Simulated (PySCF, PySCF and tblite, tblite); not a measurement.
# 2-hydroxy-1-fluorobenzene (C₆H₅FO): conformers and averaged spectra, part 2 of 2

PySCF and tblite. Atoms count from 0. Earlier steps stand in the parts before.

## 9. Excited states, conformer 1: CAM-B3LYP/def2-SVPD in cyclohexane

Job settings and geometry (Å):

```
{"job": {"xc": "CAM-B3LYP", "basis": "def2-SVPD", "nstates": 6, "ntriplets": 0, "solvent": "cyclohexane", "kind": "uv"}, "charge": 0, "multiplicity": 1}
O      2.444536     0.331469     0.305264
C      1.107380     0.194046     0.141765
C      0.284528     1.315127     0.152712
C     -1.081113     1.178689    -0.014303
C     -1.652656    -0.070003    -0.194233
C     -0.851891    -1.199441    -0.208234
C      0.507921    -1.050524    -0.041265
F      1.319379    -2.145766    -0.051781
H      2.864422    -0.539154     0.272201
H      0.740356     2.281756     0.293618
H     -1.704965     2.059046    -0.003635
H     -2.718742    -0.168288    -0.323958
H     -1.263543    -2.186469    -0.345881
```

The log of the run:

```text
coarse grid: 11792 points
cycle   1  E = -406.0865863707  dE =  1.674e+00  |g| = 6.862e-01  |ddm| = 1.101e+01
cycle   2  E = -406.0515851987  dE =  3.500e-02  |g| = 8.483e-01  |ddm| = 2.531e+00
cycle   3  E = -406.1799372454  dE = -1.284e-01  |g| = 6.499e-02  |ddm| = 1.399e+00
cycle   4  E = -406.1807468127  dE = -8.096e-04  |g| = 2.738e-02  |ddm| = 2.409e-01
cycle   5  E = -406.1809201028  dE = -1.733e-04  |g| = 8.150e-03  |ddm| = 9.713e-02
cycle   6  E = -406.1809356510  dE = -1.555e-05  |g| = 2.262e-03  |ddm| = 2.656e-02
cycle   7  E = -406.1809370657  dE = -1.415e-06  |g| = 6.354e-04  |ddm| = 6.764e-03
final grid: 116920 points
cycle   8  E = -406.2594136212  dE = -3.649e-05  |g| = 4.012e-03  |ddm| = 1.356e-01
cycle   9  E = -406.2594129739  dE =  6.473e-07  |g| = 4.793e-03  |ddm| = 1.972e-02
cycle  10  E = -406.2594170446  dE = -4.071e-06  |g| = 4.387e-04  |ddm| = 8.340e-03
cycle  11  E = -406.2594170801  dE = -3.543e-08  |g| = 1.475e-04  |ddm| = 1.341e-03
cycle  12  E = -406.2594170858  dE = -5.724e-09  |g| = 3.232e-05  |ddm| = 4.581e-04
cycle  13  E = -406.2594170861  dE = -3.281e-10  |g| = 1.716e-05  |ddm| = 1.143e-04
converged SCF energy = -406.2594170861

Static polarisability (au): isotropic 81.230, principal 48.450 92.855 102.384

Singlet excitations
state   eV       nm        f      main configurations
  1   5.2935    234.2   0.04307   H->L 0.76, H-1->L+1 0.20
  2   6.0519    204.9   0.05641   H->L+1 0.64, H-1->L 0.30
  3   6.1603    201.3   0.00011   H->L+2 0.93
  4   6.8445    181.1   0.70396   H-1->L 0.62, H->L+1 0.32
  5   6.9691    177.9   0.01118   H->L+3 0.95
  6   6.9724    177.8   0.63415   H-1->L+1 0.75, H->L 0.18
```

Wall time 30 s (1 thread of Arm Neoverse V1, shared host); peak memory 1 GiB.

Key values: HOMO -8.02 eV, LUMO 0.66 eV; dipole 1.08 D; S1 5.29 eV.

## 10. Excited states, conformer 2: CAM-B3LYP/def2-SVPD in cyclohexane

Job settings and geometry (Å):

```
{"job": {"xc": "CAM-B3LYP", "basis": "def2-SVPD", "nstates": 6, "ntriplets": 0, "solvent": "cyclohexane", "kind": "uv"}, "charge": 0, "multiplicity": 1}
O      2.412601     0.591159    -0.148254
C      1.098278     0.269566    -0.068190
C      0.648235    -1.037615     0.072434
C     -0.704999    -1.318181     0.149495
C     -1.635359    -0.297031     0.088255
C     -1.208610     1.013196    -0.051258
C      0.141730     1.285422    -0.128050
F      0.545823     2.564344    -0.264842
H      2.951631    -0.206814    -0.091678
H      1.373213    -1.839114     0.120750
H     -1.028623    -2.341868     0.257630
H     -2.689811    -0.514601     0.147811
H     -1.908497     1.832023    -0.101830
```

The log of the run:

```text
coarse grid: 11792 points
cycle   1  E = -406.0850001708  dE =  1.686e+00  |g| = 6.835e-01  |ddm| = 9.830e+00
cycle   2  E = -406.0575736856  dE =  2.743e-02  |g| = 8.283e-01  |ddm| = 2.767e+00
cycle   3  E = -406.1777818925  dE = -1.202e-01  |g| = 6.899e-02  |ddm| = 1.403e+00
cycle   4  E = -406.1786617352  dE = -8.798e-04  |g| = 2.704e-02  |ddm| = 2.349e-01
cycle   5  E = -406.1788282080  dE = -1.665e-04  |g| = 8.808e-03  |ddm| = 9.106e-02
cycle   6  E = -406.1788457632  dE = -1.756e-05  |g| = 2.388e-03  |ddm| = 2.675e-02
cycle   7  E = -406.1788472697  dE = -1.506e-06  |g| = 6.133e-04  |ddm| = 6.751e-03
final grid: 116920 points
cycle   8  E = -406.2560480252  dE = -3.549e-05  |g| = 3.799e-03  |ddm| = 1.582e-01
cycle   9  E = -406.2560476958  dE =  3.294e-07  |g| = 4.419e-03  |ddm| = 1.970e-02
cycle  10  E = -406.2560511997  dE = -3.504e-06  |g| = 4.551e-04  |ddm| = 7.475e-03
cycle  11  E = -406.2560512367  dE = -3.703e-08  |g| = 1.438e-04  |ddm| = 1.210e-03
cycle  12  E = -406.2560512420  dE = -5.244e-09  |g| = 2.987e-05  |ddm| = 4.715e-04
cycle  13  E = -406.2560512422  dE = -2.129e-10  |g| = 1.446e-05  |ddm| = 9.064e-05
converged SCF energy = -406.2560512422

Static polarisability (au): isotropic 81.524, principal 48.504 93.749 102.320

Singlet excitations
state   eV       nm        f      main configurations
  1   5.2582    235.8   0.04712   H->L 0.78, H-1->L+1 0.20
  2   6.0370    205.4   0.04163   H->L+1 0.63, H-1->L 0.34
  3   6.2087    199.7   0.00000   H->L+2 0.90
  4   6.8130    182.0   0.71266   H-1->L 0.61, H->L+1 0.34
  5   6.9142    179.3   0.00925   H->L+3 0.82
  6   6.9304    178.9   0.62986   H-1->L+1 0.75, H->L 0.18
```

Run time: 31 s. Hardware: 1 thread of Arm Neoverse V1, shared host; peak memory 1 GiB.

Key values: HOMO -7.99 eV, LUMO 0.65 eV; dipole 3.25 D; S1 5.26 eV.

## 11. The ensemble: properties at mPW1PW91/pcSseg-1 in cyclohexane

Job settings and geometry (Å):

```
{"job": {"study": "conf", "smiles": "Oc1ccccc1F", "search": {"seed": 2726, "n_embed": 60, "ff_keep": 14, "window": 3.0, "nmax": 4, "temps": [150, 200, 250, 298.15, 400], "t_ref": 298.15, "order": 0.001}, "level": {"nmr": {"xc": "mPW1PW91", "basis": "pcSseg-1", "solvent": "cyclohexane"}, "sp": {"xc": "B3LYP", "basis": "def2-SVP", "solvent": "cyclohexane"}, "j": {"xc": "B3LYP", "basis": {"default": "6-31G*", "H": "pcJ-1", "F": "pcJ-1"}, "nuclei": ["H", "F", "P", "Si", "B"]}, "uv": {"xc": "CAM-B3LYP", "basis": "def2-SVPD", "nstates": 6, "ntriplets": 0, "solvent": "cyclohexane"}}, "kind": "conf"}, "charge": 0, "multiplicity": 1}
O      2.444536     0.331469     0.305264
C      1.107380     0.194046     0.141765
C      0.284528     1.315127     0.152712
C     -1.081113     1.178689    -0.014303
C     -1.652656    -0.070003    -0.194233
C     -0.851891    -1.199441    -0.208234
C      0.507921    -1.050524    -0.041265
F      1.319379    -2.145766    -0.051781
H      2.864422    -0.539154     0.272201
H      0.740356     2.281756     0.293618
H     -1.704965     2.059046    -0.003635
H     -2.718742    -0.168288    -0.323958
H     -1.263543    -2.186469    -0.345881
```

The log of the run:

```text
conformer  sym    E(xTB)   E(DFT)   G(298.15 K)  weight  dipole/D
    1     Cs      0.000    0.000    0.000   0.9790    0.626
    2     Cs      2.433    2.354    2.275   0.0210    2.870

mean shielding (ppm) by class
class atoms           150 K      200 K      250 K   298.15 K      400 K
  0 O  0            236.872    236.847    236.785    236.683    236.368
  1 C  1             33.912     33.912     33.914     33.916     33.924
  2 C  2             63.689     63.691     63.697     63.707     63.736
  3 C  3             55.177      55.18     55.188       55.2     55.239
  4 C  4             61.197     61.195     61.189      61.18     61.152
  5 C  5             64.412     64.406      64.39     64.365     64.285
  6 C  6             26.072     26.073     26.075     26.077     26.086
  7 F  7            333.418    333.378    333.274    333.107    332.588
  8 H  8             26.353     26.356     26.361      26.37     26.398
  9 H  9             24.375     24.376     24.379     24.382     24.395
 10 H  10            24.319      24.32      24.32     24.322     24.327
 11 H  11            24.615     24.615     24.615     24.615     24.614
 12 H  12            24.273     24.273     24.273     24.273     24.273
```

Run time: 2.4 min. Hardware: 1 thread of Arm Neoverse V1, shared host. This counts the runs that the step sums up.

The search (ETKDG and KDG, MMFF94s, GFN2-xTB) embedded 60 structures, kept 2 distinct ones after the force field and 2 after xTB; 2 were carried on (window 3.0 kcal/mol at the search's own energies). Energies: B3LYP/def2-SVP in cyclohexane with D3(BJ).

The conformers at 298 K:

```
no.  group  mirror pair  ΔE xTB  ΔE DFT    ΔG  weight (%)  μ (D)  H8–O0–C1–C2 (°)     A, B, C (GHz)
  1     Cs           no    0.00    0.00  0.00        97.9   0.63              180  3.34, 2.25, 1.34
  2     Cs           no    2.43    2.35  2.27         2.1   2.87                0  3.27, 2.27, 1.34
```

Energies in kcal/mol. ΔG holds xTB vibrations and rotation, symmetry numbers and mirror pairs.

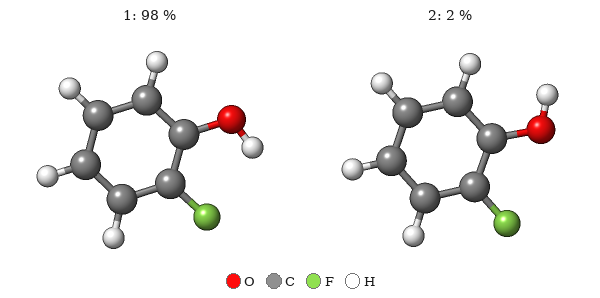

Conformers, most populated first.

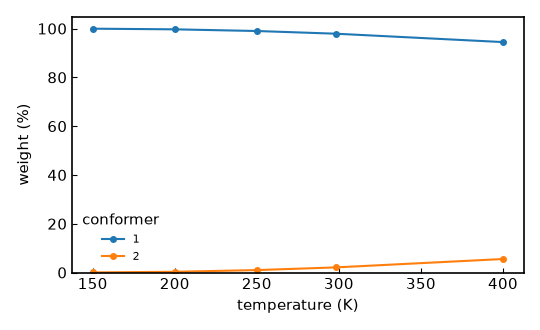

Weights against temperature.

Other ways of weighting, at the same temperature:

```
                                  scheme    1   2  mean μ (D)
                         DFT free energy   98   2        0.67
            DFT energy, symmetry counted   98   2        0.67
                        DFT energy alone   98   2        0.67
            xTB energy, symmetry counted   98   2        0.66
                         xTB free energy   98   2        0.67
                   lowest conformer only  100   0        0.63
                           equal weights   50  50        1.75
conformers found from three starts alone  100   0        0.63
```

Shifts against references run at the same level (¹³C TMS 186.4, ¹H TMS 31.75 ppm of shielding), by class of atoms, at 298 K:

```
atoms                       environment      no. 1      no. 2    average
   C6  aromatic carbon bearing fluorine      160.3      160.1      160.3
   C1    aromatic carbon bearing oxygen      152.5      152.3      152.5
   C3                       aromatic CH      131.2      130.1      131.2
   C4                       aromatic CH      125.2      126.0      125.2
   C2                       aromatic CH      122.7      121.9      122.7
   C5                       aromatic CH      122.0      124.3      122.1
  H12        hydrogen on an aromatic CH       7.48       7.48       7.48
  H10        hydrogen on an aromatic CH       7.44       7.30       7.43
   H9        hydrogen on an aromatic CH       7.38       7.03       7.37
  H11        hydrogen on an aromatic CH       7.14       7.16       7.14
   H8  hydrogen on a phenol-type oxygen       5.40       4.59       5.38
   O0                phenol-type oxygen  236.9 (σ)  227.7 (σ)  236.7 (σ)
   F7                     aryl fluorine  333.4 (σ)  318.3 (σ)  333.1 (σ)
```

Couplings (Hz, B3LYP/pcJ-1+6-31G*; one pair named for each class), from conformers that hold 100 % of the weight:

```
   pair  bonds  no. 1  no. 2  average
 F7–H12      3   11.5   11.8     11.5
H11–H12      3    9.3    9.2      9.3
 H9–H10      3    9.3    8.9      9.2
H10–H11      3    8.5    8.5      8.5
  F7–H9      4    8.6    7.9      8.5
  F7–H8      4   -4.5   -2.0     -4.5
 F7–H11      4    4.2    3.5      4.2
  H8–H9      4   -0.9    0.7     -0.9
 H9–H11      4    0.7    0.6      0.7
H10–H12      4    0.6    0.6      0.6
```

Effective distances for nuclear Overhauser effects, ⟨r⁻⁶⟩^(−1/6) over all pairs of two classes (Å): H9···H10 2.47; H10···H11 2.47; H11···H12 2.49; H8···H9 3.39.

Lowest and brightest singlet by conformer (CAM-B3LYP/def2-SVPD in cyclohexane): no. 1 5.29 and 6.84 eV; no. 2 5.26 and 6.81 eV.

## 12. Shieldings, conformer 1: LC-wPBE/pcSseg-1 in dimethylsulfoxide

Job settings and geometry (Å):

```
{"job": {"xc": "LC-wPBE", "basis": "pcSseg-1", "solvent": "dimethylsulfoxide", "scf": {"conv": 1e-06}, "kind": "nmr", "pop": false}, "charge": 0, "multiplicity": 1}
O      2.444536     0.331469     0.305264
C      1.107380     0.194046     0.141765
C      0.284528     1.315127     0.152712
C     -1.081113     1.178689    -0.014303
C     -1.652656    -0.070003    -0.194233
C     -0.851891    -1.199441    -0.208234
C      0.507921    -1.050524    -0.041265
F      1.319379    -2.145766    -0.051781
H      2.864422    -0.539154     0.272201
H      0.740356     2.281756     0.293618
H     -1.704965     2.059046    -0.003635
H     -2.718742    -0.168288    -0.323958
H     -1.263543    -2.186469    -0.345881
```

The log of the run:

```text
final grid: 116920 points
cycle   1  E = -406.2976153207  dE =  1.980e+00  |g| = 7.447e-01  |ddm| = 3.553e+00
cycle   2  E = -406.3123675444  dE = -1.475e-02  |g| = 7.725e-01  |ddm| = 1.001e+00
cycle   3  E = -406.4058784002  dE = -9.351e-02  |g| = 6.080e-02  |ddm| = 5.118e-01
cycle   4  E = -406.4067018522  dE = -8.235e-04  |g| = 2.308e-02  |ddm| = 8.622e-02
cycle   5  E = -406.4068179378  dE = -1.161e-04  |g| = 9.792e-03  |ddm| = 3.381e-02
cycle   6  E = -406.4068378340  dE = -1.990e-05  |g| = 1.616e-03  |ddm| = 9.651e-03
cycle   7  E = -406.4068394371  dE = -1.603e-06  |g| = 1.003e-03  |ddm| = 3.507e-03
cycle   8  E = -406.4068400048  dE = -5.677e-07  |g| = 3.282e-04  |ddm| = 1.609e-03
converged SCF energy = -406.4068400048

GIAO shielding tensors (ppm)
atom      isotropic    diamagn.    paramagn.     s11        s22        s33       span
  0 O      252.984     387.747    -134.763    207.084    246.663    305.206     98.121
  1 C       34.072     254.558    -220.485    -40.937     15.293    127.861    168.798
  2 C       63.433     253.322    -189.888    -27.004     45.335    171.969    198.973
  3 C       53.468     253.027    -199.559    -60.230     35.720    184.915    245.146
  4 C       60.296     253.967    -193.670    -46.254     43.528    183.616    229.870
  5 C       62.673     256.691    -194.018    -28.494     43.095    173.419    201.913
  6 C       27.049     253.318    -226.269    -38.981     32.539     87.590    126.571
  7 F      345.218     476.087    -130.869    284.897    334.537    416.221    131.324
  8 H       25.905      31.156      -5.251     15.413     26.354     35.949     20.536
  9 H       24.104      29.933      -5.830     20.364     24.378     27.568      7.204
 10 H       23.965      30.132      -6.167     20.582     24.892     26.421      5.839
 11 H       24.278      30.324      -6.046     20.761     25.625     26.448      5.686
 12 H       23.890      29.975      -6.085     20.353     24.290     27.026      6.673
```

Run time: 18 s. Hardware: 1 thread of Arm Neoverse V1, shared host; peak memory 1 GiB.

Key values: HOMO -9.25 eV, LUMO 1.75 eV; dipole 1.11 D.

## 13. Shieldings, conformer 2: LC-wPBE/pcSseg-1 in dimethylsulfoxide

Job settings and geometry (Å):

```
{"job": {"xc": "LC-wPBE", "basis": "pcSseg-1", "solvent": "dimethylsulfoxide", "scf": {"conv": 1e-06}, "kind": "nmr", "pop": false}, "charge": 0, "multiplicity": 1}
O      2.412601     0.591159    -0.148254
C      1.098278     0.269566    -0.068190
C      0.648235    -1.037615     0.072434
C     -0.704999    -1.318181     0.149495
C     -1.635359    -0.297031     0.088255
C     -1.208610     1.013196    -0.051258
C      0.141730     1.285422    -0.128050
F      0.545823     2.564344    -0.264842
H      2.951631    -0.206814    -0.091678
H      1.373213    -1.839114     0.120750
H     -1.028623    -2.341868     0.257630
H     -2.689811    -0.514601     0.147811
H     -1.908497     1.832023    -0.101830
```

The log of the run:

```text
final grid: 116920 points
cycle   1  E = -406.2975950786  dE =  1.989e+00  |g| = 7.404e-01  |ddm| = 3.542e+00
cycle   2  E = -406.3151562918  dE = -1.756e-02  |g| = 7.595e-01  |ddm| = 1.030e+00
cycle   3  E = -406.4046396872  dE = -8.948e-02  |g| = 6.146e-02  |ddm| = 5.022e-01
cycle   4  E = -406.4054636012  dE = -8.239e-04  |g| = 2.271e-02  |ddm| = 8.530e-02
cycle   5  E = -406.4055760295  dE = -1.124e-04  |g| = 9.754e-03  |ddm| = 3.418e-02
cycle   6  E = -406.4055957566  dE = -1.973e-05  |g| = 1.445e-03  |ddm| = 9.587e-03
cycle   7  E = -406.4055969234  dE = -1.167e-06  |g| = 9.134e-04  |ddm| = 3.290e-03
cycle   8  E = -406.4055973138  dE = -3.904e-07  |g| = 2.899e-04  |ddm| = 1.382e-03
converged SCF energy = -406.4055973138

GIAO shielding tensors (ppm)
atom      isotropic    diamagn.    paramagn.     s11        s22        s33       span
  0 O      246.909     387.289    -140.380    204.822    263.072    272.832     68.010
  1 C       34.372     254.720    -220.348    -39.400     15.332    127.183    166.582
  2 C       63.206     257.046    -193.840    -27.055     51.644    165.028    192.083
  3 C       53.974     253.681    -199.707    -59.706     37.352    184.275    243.981
  4 C       59.723     253.965    -194.242    -48.086     43.663    183.592    231.678
  5 C       61.301     256.580    -195.279    -31.095     43.361    171.638    202.733
  6 C       27.417     249.421    -222.004    -40.109     32.740     89.620    129.730
  7 F      338.018     473.352    -135.334    275.420    318.049    420.585    145.165
  8 H       26.325      30.385      -4.060     17.663     23.933     37.378     19.716
  9 H       24.199      31.500      -7.301     20.339     24.600     27.658      7.319
 10 H       24.054      30.553      -6.500     20.712     24.941     26.508      5.796
 11 H       24.281      30.353      -6.072     20.852     25.562     26.428      5.577
 12 H       23.934      29.675      -5.741     20.485     24.212     27.105      6.621
```

Wall time 18 s (1 thread of Arm Neoverse V1, shared host); peak memory 0.92 GiB.

In short: HOMO -9.21 eV, LUMO 1.78 eV; dipole 3.69 D.

## 14. Averages: properties at LC-wPBE/pcSseg-1 in dimethylsulfoxide

Job settings and geometry (Å):

```
{"job": {"study": "conf", "smiles": "Oc1ccccc1F", "search": {"seed": 2726, "n_embed": 60, "ff_keep": 14, "window": 3.0, "nmax": 4, "temps": [150, 200, 250, 298.15, 400], "t_ref": 298.15, "order": 0.001}, "level": {"nmr": {"xc": "LC-wPBE", "basis": "pcSseg-1", "solvent": "dimethylsulfoxide", "scf": {"conv": 1e-06}}, "change": "LC-wPBE/pcSseg-1; solvent dimethylsulfoxide; conv 1e-06", "top": 4}, "kind": "conf"}, "charge": 0, "multiplicity": 1}
O      2.444536     0.331469     0.305264
C      1.107380     0.194046     0.141765
C      0.284528     1.315127     0.152712
C     -1.081113     1.178689    -0.014303
C     -1.652656    -0.070003    -0.194233
C     -0.851891    -1.199441    -0.208234
C      0.507921    -1.050524    -0.041265
F      1.319379    -2.145766    -0.051781
H      2.864422    -0.539154     0.272201
H      0.740356     2.281756     0.293618
H     -1.704965     2.059046    -0.003635
H     -2.718742    -0.168288    -0.323958
H     -1.263543    -2.186469    -0.345881
```

The log of the run:

```text
conformer  sym    E(xTB)   E(DFT)   G(298.15 K)  weight  dipole/D
    1     Cs      0.000    0.000    0.000   0.7688    1.108
    2     Cs      2.433    0.790    0.712   0.2312    3.692

mean shielding (ppm) by class
class atoms           150 K      200 K      250 K   298.15 K      400 K
  0 O  0             252.51    252.148    251.831     251.58    251.191
  1 C  1             34.096     34.114     34.129     34.142     34.161
  2 C  2             63.415     63.402      63.39     63.381     63.366
  3 C  3             53.508     53.538     53.564     53.585     53.617
  4 C  4             60.252     60.218     60.188     60.164     60.127
  5 C  5             62.566     62.484     62.413     62.356     62.268
  6 C  6             27.078       27.1     27.119     27.134     27.158
  7 F  7            344.656    344.227    343.851    343.553    343.092
  8 H  8             25.938     25.963     25.985     26.002     26.029
  9 H  9             24.111     24.117     24.122     24.126     24.132
 10 H  10            23.972     23.977     23.982     23.986     23.991
 11 H  11            24.278     24.278     24.278     24.279     24.279
 12 H  12            23.893     23.896     23.898       23.9     23.903
```

Wall time 37 s (1 thread of Arm Neoverse V1, shared host). This counts the runs that the step sums up.

Against the first level, at 298 K (shieldings, ppm; largest changes first):

```
atoms  mPW1PW91/pcSseg-1 in cyclohexane  LC-wPBE/pcSseg-1 in dimethylsulfoxide  change
   O0                             236.7                                  251.6   +14.9
   F7                             333.1                                  343.6   +10.4
   C5                              64.4                                   62.4    -2.0
   C3                              55.2                                   53.6    -1.6
   C6                              26.1                                   27.1    +1.1
   C4                              61.2                                   60.2    -1.0
  H12                             24.27                                  23.90   -0.37
   H8                             26.37                                  26.00   -0.37
  H10                             24.32                                  23.99   -0.34
  H11                             24.61                                  24.28   -0.34
```

Weights: from B3LYP/def2-SVP in cyclohexane energies 1: 98 %, 2: 2 %; from LC-wPBE/pcSseg-1 in dimethylsulfoxide energies 1: 77 %, 2: 23 % (with a dispersion term where the level has one and the same thermal terms, so they don't follow from the SCF energies alone). Times: 2.4 min and 37 s.

## 15. What came out

What follows sums up all 2 parts.

| quantity | value |
| --- | --- |
| conformers | 2; the first in weight is no. 1 (Cs), 98 % at 298 K |
| root-mean-square dipole | 0.75 D |
| averaged ¹³C shifts (mPW1PW91/pcSseg-1 in cyclohexane) | 160.3, 152.5, 131.2, 125.2, 122.7, 122.1 ppm |
| averaged ¹H shifts (mPW1PW91/pcSseg-1 in cyclohexane) | 7.48, 7.43, 7.37, 7.14, 5.38 ppm |

In words: Conformer 1 leads with 98 % at 298 K, and its share goes from 100 % at 150 K to 94 % at 400 K. Protons on O, N, S or Se exchange and bind to solvent, so their values hold for the lone molecule only. Between mPW1PW91/pcSseg-1 in cyclohexane and LC-wPBE/pcSseg-1 in dimethylsulfoxide, O0 changes most, by 14.9 ppm of raw shielding; the energies behind both averages, dispersion terms included where typed, rank the same conformer first.
